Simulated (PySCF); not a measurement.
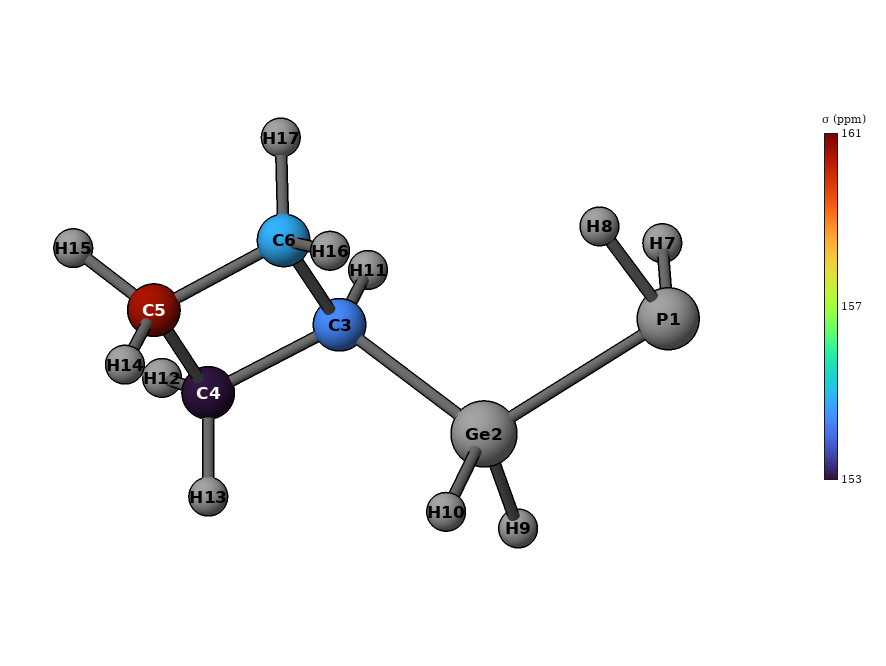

Atoms are coloured by their isotropic NMR shieldings (C only, the others grey). The computed structure is the end point of a PBE0-D3(BJ)/def2-SVP optimisation. No frequency run is at hand to confirm it as a minimum. Properties computed with GIAO KT2/pcSseg-1 NMR shielding, non-relativistic, gas phase (PySCF 2.14.0).

Q: Which C atom is the most shielded (lowest chemical shift)?

A: C5 (160.6 ppm).

Q: Which C atom is the least shielded (highest chemical shift)?

A: C4 (153.1 ppm).

Q: How wide is the range of C shifts?

A: 7.5 ppm.

List the isotropic NMR shieldings of the C atoms.

```
atom  σ (ppm)
  C3    154.4
  C4    153.1
  C5    160.6
  C6    154.8
```

Timing: the KT2/pcSseg-1 NMR shielding run behind this (17 atoms in its input) took 37 s of wall time on one thread (processor not recorded).
